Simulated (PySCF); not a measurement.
**EPR calculation of C7H5FN**

The run: EPR calculation of C7H5FN, multiplicity 2. Method and program: UKS B3LYP, pcH-1 on C F H N, non-relativistic, mean-field spin-orbit, GIAO (PySCF 2.14.0).

It belongs to a series of runs on one base structure; here: H removed from sp2 C.

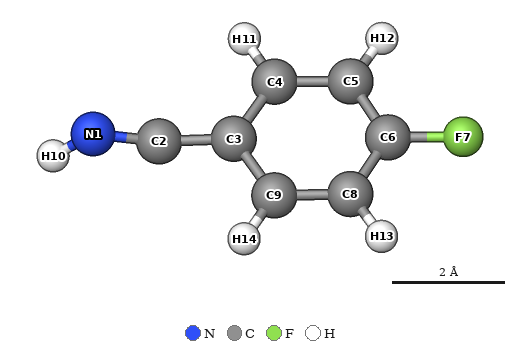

**Figure 1.** The structure (ball-and-stick view, seen at a tilt; atoms are numbered from 1 in the order of the input). Bond lengths as drawn: C–C 1.35 to 1.43 Å, C–F 1.35 Å, C–H 1.08 Å, C–N 1.21 Å and H–N 1.02 Å.

## Input
```
{"job": {"kind": "epr", "basis": "pcH-1"}, "charge": 0, "multiplicity": 2}
N      3.283875    -0.485091     0.307219
C      2.090701    -0.283923     0.373528
C      0.782833    -0.112500     0.097844
C      0.258116     1.187183    -0.181536
C     -1.081844     1.360920    -0.401212
C     -1.935488     0.263920    -0.342718
F     -3.259059     0.447426    -0.556956
C     -1.464726    -1.016383    -0.069030
C     -0.128056    -1.212437     0.152474
H      3.905004    -0.472774     1.110131
H      0.937159     2.024033    -0.223711
H     -1.487434     2.336824    -0.617770
H     -2.159735    -1.840714    -0.035109
H      0.257974    -2.196958     0.364680
```

The first line tells a small driver script what to run in PySCF; the rest is the geometry in Å.

Run as:
```bash
OMP_NUM_THREADS=1 python <driver script> task.json out
```

## What the program printed
```
UKS, coarse grid
  cycle   1  E = -424.21888807  |g| = 4.18e-01
  cycle   2  E = -424.16533562  |g| = 5.86e-01
  cycle   3  E = -424.28662175  |g| = 9.15e-02
  cycle   4  E = -424.28926061  |g| = 5.81e-02
  cycle   5  E = -424.29073853  |g| = 2.03e-02
  cycle   6  E = -424.29095687  |g| = 5.73e-03
  cycle   7  E = -424.29099889  |g| = 3.98e-03
  cycle   8  E = -424.29101734  |g| = 1.99e-03
  cycle   9  E = -424.29102304  |g| = 1.09e-03
  cycle  10  E = -424.29102480  |g| = 3.54e-04
UKS, final grid
  cycle   1  E = -424.29097540  |g| = 3.77e-04
  cycle   2  E = -424.29097536  |g| = 5.86e-04
  cycle   3  E = -424.29097553  |g| = 1.09e-04
  cycle   4  E = -424.29097554  |g| = 8.31e-05
  cycle   5  E = -424.29097555  |g| = 4.95e-05
  cycle   6  E = -424.29097555  |g| = 1.32e-05
E = -424.29097555 Eh   <S^2> = 0.7768 (exact 0.7500)
g shifts (ppm)      1          2          3
  rmc          -185       -185       -185
  gc             39         11        -19
  oz_so       -1486          3       1413
  total       -1632       -171       1210
hyperfine (MHz)  atom isotope    a_iso     a_fc   dipolar eigenvalues
    0   14N      26.40      26.40     -8.73     -7.24     15.97
    1   13C      33.82      33.82    -42.60    -40.19     82.79
    2   13C     -28.92     -28.92    -14.82      5.14      9.68
    3   13C      25.04      25.04    -20.58    -20.43     41.01
    4   13C     -23.91     -23.91    -16.79      7.50      9.29
    5   13C      33.33      33.33    -26.93    -26.21     53.15
    6   19F      47.35      47.35    -87.01    -70.75    157.76
    7   13C     -23.92     -23.92    -16.80      7.50      9.30
    8   13C      25.05      25.05    -20.59    -20.44     41.03
    9    1H     148.13     148.13     -8.45     -4.80     13.25
   10    1H     -17.55     -17.55     -7.57     -1.75      9.32
   11    1H       6.96       6.96     -2.54     -1.13      3.67
   12    1H       6.96       6.96     -2.55     -1.13      3.67
   13    1H     -17.56     -17.56     -7.57     -1.75      9.32
```

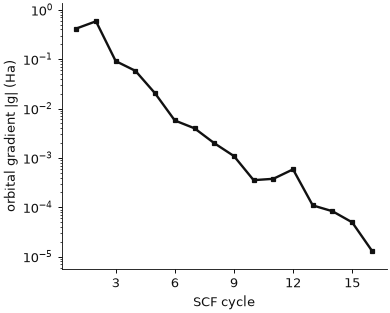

**Figure 2.** Convergence of the self-consistent field: orbital gradient |g| against the SCF cycle. All cycles printed in the log are drawn one after another.

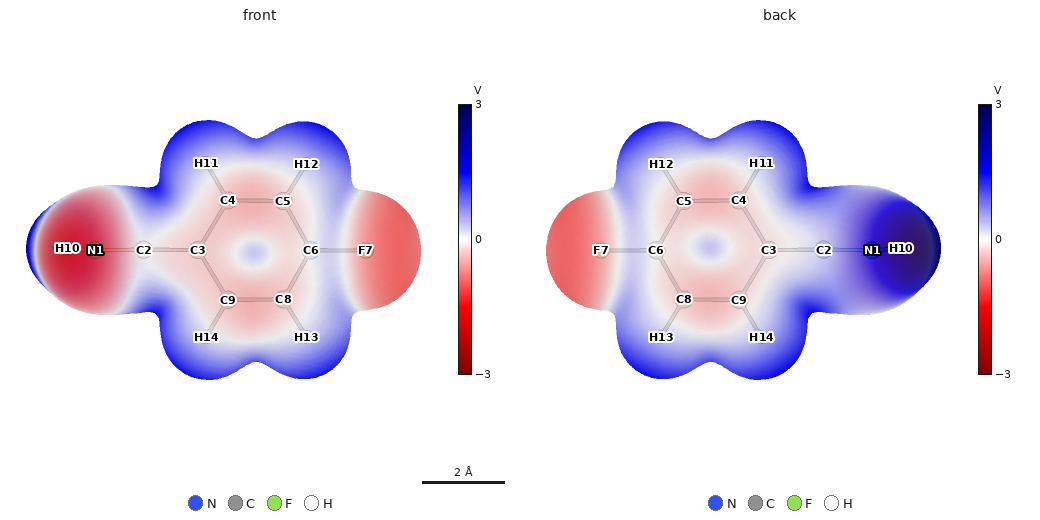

**Figure 3.** The molecular electrostatic potential painted on the density surface at 0.004 e/bohr³, seen face on and from behind; red is negative and blue positive.

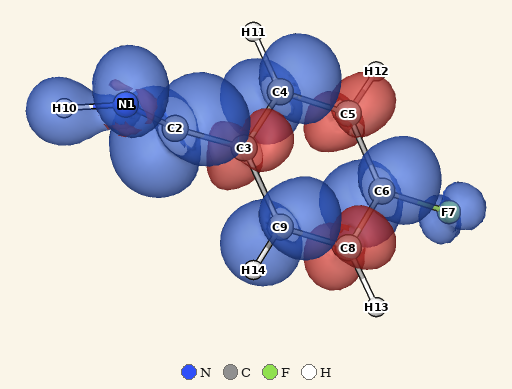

**Figure 4.** Isosurfaces of the spin density at +0.02 (blue) and −0.02 e/Å³ (red), seen at a tilt. The unpaired spin (1 electron) lies mostly on C2 (about 0.3), C6 (about 0.2), C4 (about 0.2), C9 (about 0.2) and N1 (about 0.2), in electrons by Hirshfeld's partition.

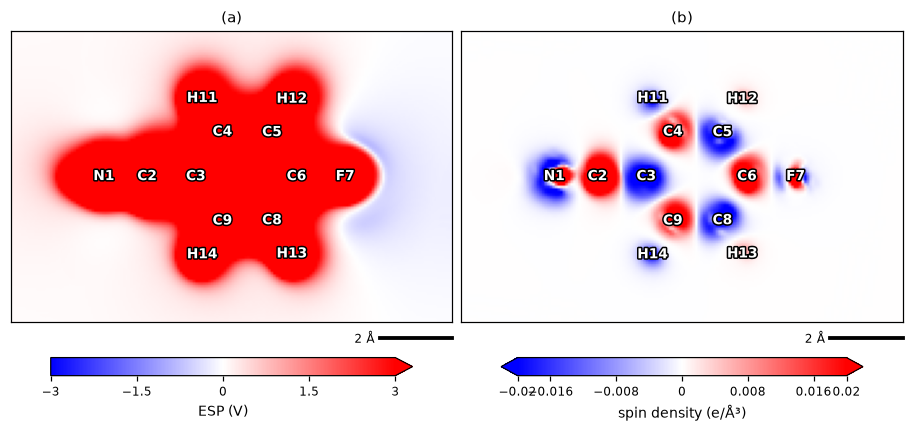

**Figure 5.** (a) molecular electrostatic potential; (b) spin density (α minus β) on the plane of atoms C3, C9 and H14. The unpaired spin (1 electron) lies mostly on C2 (about 0.3), C6 (about 0.2), C4 (about 0.2), C9 (about 0.2) and N1 (about 0.2), in electrons by Hirshfeld's partition.

## Key numbers

| quantity | value |
| --- | --- |
| outcome | converged |
| total energy | −424.290976 hartree |
| ⟨S²⟩ | 0.777 |
| isotropic g | 2.0021 |
| hardware | 1 CPU thread, shared host |
| wall time | 84 s |
| peak memory | 1.1 GiB |

Hardware: one thread of Arm Neoverse V1. The machine was shared with other jobs.
